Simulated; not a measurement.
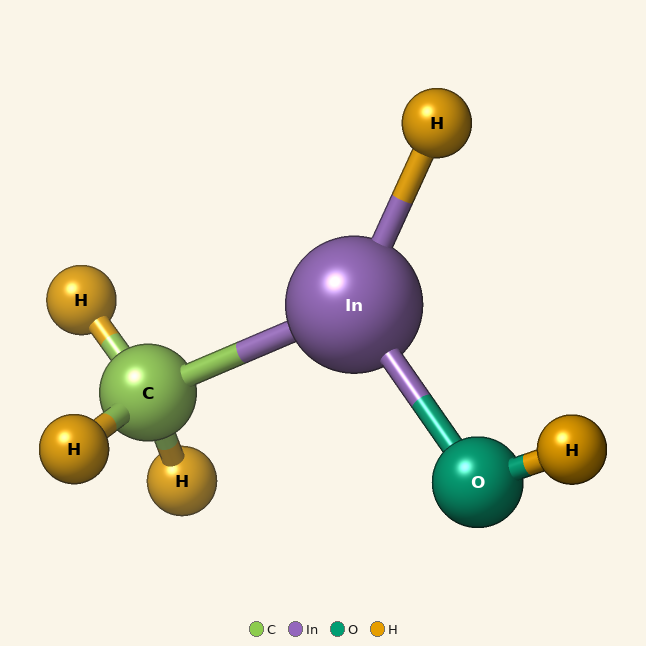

The geometry was computed by an optimisation with PBE0-D4/def2-TZVP. No frequency run is at hand to confirm it as a minimum. Method: RKS PBE0-D4/def2-TZVPP, core potentials on In.

Predict the main results.

The species is CH₅InO (`[CH3][InH][OH]`).
- HOMO energy (Kohn–Sham orbital): −7.89 eV
- LUMO energy (Kohn–Sham orbital): −1.10 eV
- HOMO–LUMO gap: 6.79 eV
- dispersion correction: −9.1 kJ/mol

The PBE0-D4/def2-TZVPP run behind this (8 atoms in its input) needed 2.1 s on 2 threads of Arm Neoverse V2. The host was shared, and the program was a development build.
